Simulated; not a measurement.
# The perfect (7,0) GaN nanotube, part 4 of 4

What gap, if any, does the (7,0) GaN nanotube have, and how does it change under strain?

DFT PBE, plane waves, PAW; relaxation of a wire's period (the session's first sound run).

So far, band gap (eV): step 3 (the wire at its relaxed period) 1.93; step 4 (relaxing the atoms, period over the relaxed period 0.96, k-mesh …) 1.94; step 5 (relaxing the atoms, period over the relaxed period 0.98, k-mesh …) 2.00.

**6. Strain along the wire, period over the relaxed period 1.02, k-mesh 1×1×11**

Level of this step: DFT PBE, plane waves, PAW; relaxation at a fixed period.

The period is set to 1.02 times the relaxed one and the atoms relax within it: strain changes bond lengths and angles, which shifts the bands against each other. Against the first PBE run of this kind, the mesh along the wire has 11 points against 15.

The cell differs from the one that the last finished run ended in (c 5.405 → 5.626 Å).

Contents of input.yaml:

```yaml
crystal:
  lattice:
    - [13.94, 0.0, 0.0]
    - [0.0, 13.761, 0.0]
    - [0.0, 0.0, 5.6258348646]
  atoms:
    - { symbol: Ga, position: [0.26851839, 0.612798719, 0.998737176] }
    - { symbol: Ga, position: [0.26851839, 0.387179609, 0.998737176] }
    - { symbol: Ga, position: [0.442859773, 0.753297833, 0.998717252] }
    - { symbol: Ga, position: [0.442859773, 0.246680495, 0.998717252] }
    - { symbol: Ga, position: [0.660108798, 0.703189951, 0.998721005] }
    - { symbol: Ga, position: [0.660108798, 0.296788377, 0.998721005] }
    - { symbol: Ga, position: [0.756968017, 0.499989164, 0.998740074] }
    - { symbol: "N", position: [0.258470602, 0.61771664, 0.334616632] }
    - { symbol: "N", position: [0.258470602, 0.382261688, 0.334616632] }
    - { symbol: "N", position: [0.440395652, 0.764286388, 0.33458767] }
    - { symbol: "N", position: [0.440395652, 0.235691941, 0.33458767] }
    - { symbol: "N", position: [0.667047721, 0.712025404, 0.334601905] }
    - { symbol: "N", position: [0.667047721, 0.287952924, 0.334601905] }
    - { symbol: "N", position: [0.768143763, 0.499989164, 0.334629977] }
    - { symbol: Ga, position: [0.243011121, 0.499989164, 0.498740074] }
    - { symbol: Ga, position: [0.339870341, 0.703189951, 0.498721005] }
    - { symbol: Ga, position: [0.339870341, 0.296788377, 0.498721005] }
    - { symbol: Ga, position: [0.557119366, 0.753297833, 0.498717252] }
    - { symbol: Ga, position: [0.557119366, 0.246680495, 0.498717252] }
    - { symbol: Ga, position: [0.731460749, 0.612798719, 0.498737176] }
    - { symbol: Ga, position: [0.731460749, 0.387179609, 0.498737176] }
    - { symbol: "N", position: [0.231835375, 0.499989164, 0.834629977] }
    - { symbol: "N", position: [0.332931418, 0.712025404, 0.834601905] }
    - { symbol: "N", position: [0.332931418, 0.287952924, 0.834601905] }
    - { symbol: "N", position: [0.559583486, 0.764286388, 0.83458767] }
    - { symbol: "N", position: [0.559583486, 0.235691941, 0.83458767] }
    - { symbol: "N", position: [0.741508537, 0.61771664, 0.834616632] }
    - { symbol: "N", position: [0.741508537, 0.382261688, 0.834616632] }
kpoints:
  mp_grid: { grid: [1, 1, 11] }
  band_path: { path: ["Γ", Z], npoints: 90 }
scf:
  occupations: { method: fermi_dirac, width: 0.05 }
hamiltonian:
  xc: pbe
relax:
  max_steps: 40
  f_tol: 0.02
output:
  stress: true
```

Started as:

```bash
$ dft run input.yaml --threads 4 --pin off --max-ram 16384MiB --backend cpu --events-out ev --progress --plain --runs-dir out
```

Numbers of over 12 decimals in the logs are rounded to 6 here.

The program printed:

```text
[...]
Crystal: 28 atoms, lattice volume = 1079.195 Å³
Basis set: ecut = 420 eV, 21089 PW (Γ), exchange–correlation on 192×192×80 points (8 copies of the dense FFT grid, shifted against one another)
Bands: 154, of which v1, the nominal top of the filled ones, is band 126 counted from 1 (125 counted from 0)
Symmetry: 4 space group operations
[...]
- { symbol: Ga, position: [0.729708, 0.388060, 0.500688] }
    - { symbol: N, position: [0.234273, 0.499989, 0.832677] }
    - { symbol: N, position: [0.334480, 0.710020, 0.832652] }
    - { symbol: N, position: [0.334480, 0.289959, 0.832652] }
    - { symbol: N, position: [0.559023, 0.761752, 0.832637] }
    - { symbol: N, position: [0.559023, 0.238227, 0.832637] }
    - { symbol: N, position: [0.739300, 0.616618, 0.832665] }
    - { symbol: N, position: [0.739300, 0.383360, 0.832665] }
[key lines of the parts left out:]
SCF converged after 3 iterations
Free energy (F): -58338.505586 eV
Fermi energy:    -0.123185 eV
P = ⅓ Tr σ = -0.7770 GPa (-7.770 kbar)
```

It took 15 min on 4 threads of Arm Neoverse N1, shared host; peak memory 8.9 GiB.

The steps of the relaxation:

| step | energy less that of the first step (eV) | largest force component (eV/Å) |
| --- | --- | --- |
| 1 | 0.0000 | 0.2730 |
| 2 | -0.0464 | 0.1844 |
| 3 | -0.0678 | 0.0158 |
| 4 | -0.0678 | 0.0158 |

Forces are held to the 4 operations that the run works with; a distortion that breaks them can't arise in this run.

The atoms that moved most (Å):

| atom | dx | dy | dz | length |
| --- | --- | --- | --- | --- |
| N10 | 0.008 | -0.035 | -0.011 | 0.037 |
| N25 | -0.008 | -0.035 | -0.011 | 0.037 |
| N11 | 0.008 | 0.035 | -0.011 | 0.037 |
| N26 | -0.008 | 0.035 | -0.011 | 0.037 |
| N13 | -0.022 | 0.028 | -0.011 | 0.037 |
| N12 | -0.022 | -0.028 | -0.011 | 0.037 |
| N24 | 0.022 | 0.028 | -0.011 | 0.037 |
| N23 | 0.022 | -0.028 | -0.011 | 0.037 |

Final coordinates:

```xyz
28
Lattice="13.9400 0.0000 0.0000 0.0000 13.7610 0.0000 0.0000 0.0000 5.6258" Properties=species:S:1:pos:R:3
Ga    3.7676    8.4206    5.6297
Ga    3.7676    5.3401    5.6297
Ga    6.1796   10.3383    5.6296
Ga    6.1796    3.4224    5.6296
Ga    9.1848    9.6546    5.6296
Ga    9.1848    4.1061    5.6296
Ga   10.5250    6.8804    5.6297
N     3.6339    8.4853    1.8715
N     3.6339    5.2754    1.8715
N     6.1469   10.4825    1.8714
N     6.1469    3.2782    1.8714
N     9.2771    9.7706    1.8714
N     9.2771    3.9901    1.8714
N    10.6739    6.8804    1.8716
Ga    3.4147    6.8804    2.8168
Ga    4.7549    9.6546    2.8167
Ga    4.7549    4.1061    2.8167
Ga    7.7601   10.3383    2.8167
Ga    7.7601    3.4224    2.8167
Ga   10.1721    8.4206    2.8168
Ga   10.1721    5.3401    2.8168
N     3.2658    6.8804    4.6845
N     4.6627    9.7706    4.6844
N     4.6627    3.9901    4.6844
N     7.7928   10.4825    4.6843
N     7.7928    3.2782    4.6843
N    10.3058    8.4853    4.6844
N    10.3058    5.2754    4.6844
```

Electronic bands along the path, in eV, zero at the Fermi level; v1 is the highest filled band, c1 the lowest empty one:

```
point     v4     v3     v2     v1    c1    c2    c3    c4
    Γ  -0.99  -0.99  -0.96  -0.96  0.85  1.88  1.89  2.50
    Z  -1.22  -1.22  -1.21  -1.21  2.83  2.83  3.18  3.18
```

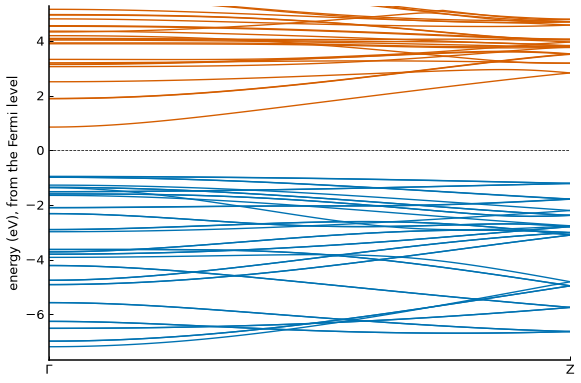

Electronic bands along the path; lines of filled and empty bands in two colours.

The gap is 1.80 eV, against 1.93 eV under PBE at the relaxed period.

**7. Strain along the wire, period over the relaxed period 1.04, k-mesh 1×1×11**

The period is set to 1.04 times the relaxed one and the atoms relax within it: strain changes bond lengths and angles, which shifts the bands against each other. Against the first PBE run of this kind, the mesh along the wire has 11 points against 15.

The cell differs from the one that the last finished run ended in (c 5.626 → 5.736 Å).

Changes to input.yaml since step 6:

```diff
@@ -4,3 +4,3 @@
     - [0.0, 13.761, 0.0]
-    - [0.0, 0.0, 5.6258348646]
+    - [0.0, 0.0, 5.7361453522]
   atoms:
```

The program printed:

```text
[...]
Crystal: 28 atoms, lattice volume = 1100.355 Å³
Basis set: ecut = 420 eV, 21465 PW (Γ), exchange–correlation on 192×192×80 points (8 copies of the dense FFT grid, shifted against one another)
Bands: 154, of which v1, the nominal top of the filled ones, is band 126 counted from 1 (125 counted from 0)
Symmetry: 4 space group operations
[...]
- { symbol: Ga, position: [0.728241, 0.388771, 0.502335] }
    - { symbol: N, position: [0.236796, 0.499989, 0.831028] }
    - { symbol: N, position: [0.336053, 0.708024, 0.831006] }
    - { symbol: N, position: [0.336053, 0.291954, 0.831006] }
    - { symbol: N, position: [0.558463, 0.759265, 0.830991] }
    - { symbol: N, position: [0.558463, 0.240713, 0.830991] }
    - { symbol: N, position: [0.737034, 0.615515, 0.831019] }
    - { symbol: N, position: [0.737034, 0.384463, 0.831019] }
[key lines of the parts left out:]
SCF converged after 7 iterations
Free energy (F): -58338.044343 eV
Fermi energy:    -0.232769 eV
P = ⅓ Tr σ = -1.5456 GPa (-15.456 kbar)
```

The job ended after 16 min (4 threads; peak memory 9 GiB).

The steps of the relaxation:

```csv
step,energy less that of the first step (eV),largest force component (eV/Å)
1,0.0000,0.4468
2,-0.1593,0.3079
3,-0.2252,0.0383
4,-0.2272,0.0054
```

The run keeps the 4 symmetry operations that it works with, so distortions that break them were not tested.

The atoms that moved most (Å):

| atom | dx | dy | dz | length |
| --- | --- | --- | --- | --- |
| N10 | 0.016 | -0.069 | -0.021 | 0.074 |
| N25 | -0.016 | -0.069 | -0.021 | 0.074 |
| N11 | 0.016 | 0.069 | -0.021 | 0.074 |
| N26 | -0.016 | 0.069 | -0.021 | 0.074 |
| N13 | -0.044 | 0.055 | -0.021 | 0.073 |
| N12 | -0.044 | -0.055 | -0.021 | 0.073 |
| N24 | 0.044 | 0.055 | -0.021 | 0.073 |
| N23 | 0.044 | -0.055 | -0.021 | 0.073 |

Final coordinates:

```xyz
28
Lattice="13.9400 0.0000 0.0000 0.0000 13.7610 0.0000 0.0000 0.0000 5.7361" Properties=species:S:1:pos:R:3
Ga    3.7880    8.4108    5.7495
Ga    3.7880    5.3499    5.7495
Ga    6.1847   10.3163    5.7494
Ga    6.1847    3.4444    5.7494
Ga    9.1707    9.6369    5.7495
Ga    9.1707    4.1238    5.7495
Ga   10.5023    6.8804    5.7495
N     3.6655    8.4701    1.8988
N     3.6655    5.2906    1.8988
N     6.1547   10.4483    1.8986
N     6.1547    3.3125    1.8986
N     9.2551    9.7431    1.8987
N     9.2551    4.0176    1.8987
N    10.6388    6.8804    1.8988
Ga    3.4374    6.8804    2.8815
Ga    4.7690    9.6369    2.8814
Ga    4.7690    4.1238    2.8814
Ga    7.7550   10.3163    2.8814
Ga    7.7550    3.4444    2.8814
Ga   10.1517    8.4108    2.8815
Ga   10.1517    5.3499    2.8815
N     3.3009    6.8804    4.7669
N     4.6846    9.7431    4.7668
N     4.6846    4.0176    4.7668
N     7.7850   10.4483    4.7667
N     7.7850    3.3125    4.7667
N    10.2742    8.4701    4.7668
N    10.2742    5.2906    4.7668
```

The electronic bands at the labelled points (eV, zero at the Fermi level; v1 is the highest filled band, c1 the lowest empty one):

| point | v4 | v3 | v2 | v1 | c1 | c2 | c3 | c4 |
| --- | --- | --- | --- | --- | --- | --- | --- | --- |
| Γ | -0.93 | -0.93 | -0.88 | -0.88 | 0.77 | 1.80 | 1.80 | 2.46 |
| Z | -1.13 | -1.13 | -1.13 | -1.13 | 2.82 | 2.82 | 3.22 | 3.22 |

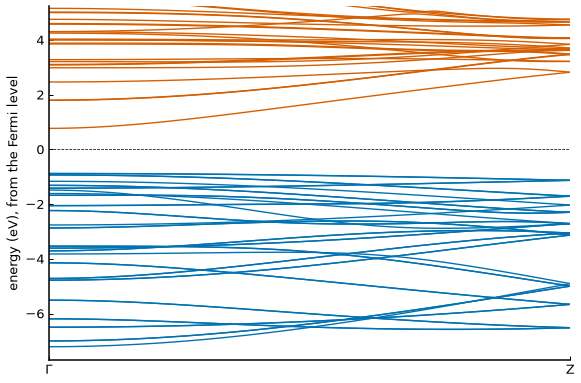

Electronic bands along the path; lines of filled and empty bands in two colours.

The gap is 1.65 eV, against 1.93 eV under PBE at the relaxed period.

**8. Strain along the wire, period over the relaxed period 1.06, k-mesh 1×1×11**

The period is set to 1.06 times the relaxed one and the atoms relax within it: strain changes bond lengths and angles, which shifts the bands against each other. Against the first PBE run of this kind, the mesh along the wire has 11 points against 15.

The cell differs from the one that the last finished run ended in (c 5.736 → 5.846 Å).

Changes to input.yaml since step 7:

```diff
@@ -4,3 +4,3 @@
     - [0.0, 13.761, 0.0]
-    - [0.0, 0.0, 5.7361453522]
+    - [0.0, 0.0, 5.8464558397]
   atoms:
```

The program printed:

```text
[...]
Crystal: 28 atoms, lattice volume = 1121.516 Å³
Basis set: ecut = 420 eV, 21897 PW (Γ), exchange–correlation on 192×192×80 points (8 copies of the dense FFT grid, shifted against one another)
Bands: 154, of which v1, the nominal top of the filled ones, is band 126 counted from 1 (125 counted from 0)
Symmetry: 4 space group operations
[...]
- { symbol: Ga, position: [0.726831, 0.389452, 0.503688] }
    - { symbol: N, position: [0.238808, 0.499989, 0.829671] }
    - { symbol: N, position: [0.337297, 0.706454, 0.829652] }
    - { symbol: N, position: [0.337297, 0.293525, 0.829652] }
    - { symbol: N, position: [0.558020, 0.757311, 0.829638] }
    - { symbol: N, position: [0.558020, 0.242667, 0.829638] }
    - { symbol: N, position: [0.735230, 0.614641, 0.829663] }
    - { symbol: N, position: [0.735230, 0.385338, 0.829663] }
[key lines of the parts left out:]
SCF converged after 7 iterations
Free energy (F): -58337.276263 eV
Fermi energy:    -0.359304 eV
P = ⅓ Tr σ = -2.3168 GPa (-23.168 kbar)
```

Elapsed: 16 min, on 4 threads; peak memory 9.2 GiB.

Electronic bands along the path, in eV, zero at the Fermi level; v1 is the highest filled band, c1 the lowest empty one:

```
point     v4     v3     v2     v1    c1    c2    c3    c4
    Γ  -0.87  -0.87  -0.79  -0.79  0.68  1.69  1.70  2.43
    Z  -1.04  -1.04  -1.03  -1.03  2.82  2.82  3.23  3.23
```

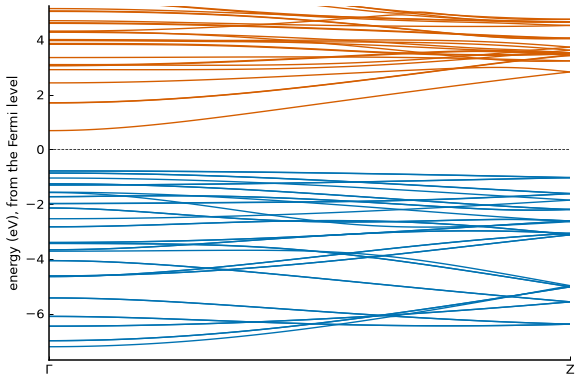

Electronic bands along the path; lines of filled and empty bands in two colours.

The gap is 1.47 eV, against 1.93 eV under PBE at the relaxed period.

**9. Comparing the runs**

Times are for 4 threads of Arm Neoverse N1, shared host. Results by setting:

```
no.  period over the relaxed period  k-mesh  free energy less the lowest (eV)  pressure (GPa)  band gap (eV)    time  memory (GiB)
  1                            0.96  1×1×12                            0.4384           1.448          1.938  15 min           8.4
  2                            0.98  1×1×12                                 0          0.7275          2.000  15 min           8.6
  3                            1.02  1×1×11                          0.004652         -0.7770          1.804  15 min           8.9
  4                            1.04  1×1×11                            0.4659          -1.546          1.648  16 min           9.0
  5                            1.06  1×1×11                             1.234          -2.317          1.470  16 min           9.2
```

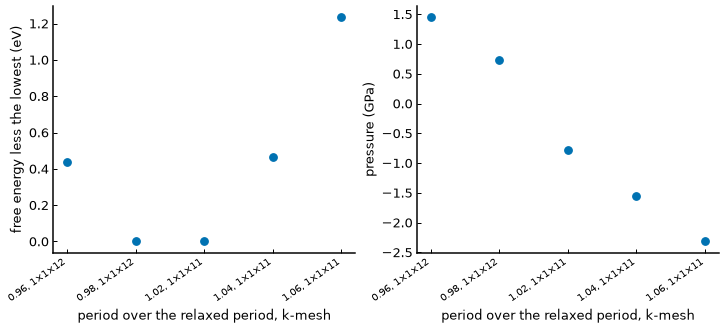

The series as plots.

**10. Outcome**

| Property | Result |
| --- | --- |
| cell length, PBE | 5.516 Å |
| gap, PBE | 1.93 eV |
| gap, period scaled by 0.96 | 1.94 eV |
| gap, period scaled by 0.98 | 2.00 eV |
| gap, period scaled by 1.02 | 1.80 eV |
| gap, period scaled by 1.04 | 1.65 eV |
| gap, period scaled by 1.06 | 1.47 eV |

What this shows: Under PBE the cell's length is 5.52 Å, and a gap of 1.93 eV makes it a semiconductor. Strain matters: under PBE the gap goes from 1.93 eV to 1.94 eV at 0.96 times the period, 2.00 eV at 0.98 times the period, 1.80 eV at 1.02 times the period, 1.65 eV at 1.04 times the period and 1.47 eV at 1.06 times the period.

[Logs are printed without paths, hosts, clocks, repeated set-up lines and the standing remarks that a program may print on its own settings, such as how far it seeks lower states.]

[Hosts, paths, dates, database ids (printed as entryN), source tags and the programs' standing remarks are cut or masked in the printed files.]
